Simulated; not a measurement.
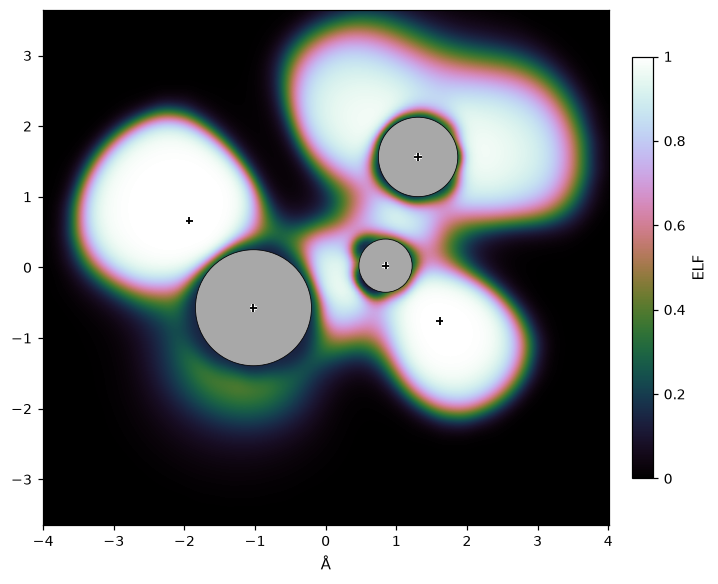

The ELF on a plane through atoms (crosses mark nuclei in the plane; grey discs cover the cores).

Theory: RKS PBE0-D4/def2-TZVPP.

Candidates:
A. C2H4SSi (SMILES S[SiH]1C=C1)
B. CH2FNOSi
C. CH4GeS (SMILES S=[CH][GeH3])

> Which candidate gave the map?

Candidate C: CH4GeS on the plane of atoms S1, C2 and Ge3, which holds S, C, Ge and H. C–S (1.61 Å): the ELF peaks at about 0.90 between the atoms, as expected for a covalent bond. C–Ge (1.96 Å): the ELF peaks at about 0.95 in the valence shell of C, 0.7 Å from its nucleus, and is about 0.70 at the midpoint.

Run times: 3 timed runs behind this (PBE0-D4/def2-TZVPP single point) took 2.5 to 3.5 s of wall time each, on 2 threads of Arm Neoverse V1 or Arm Neoverse V2. Shared hosts; development build.
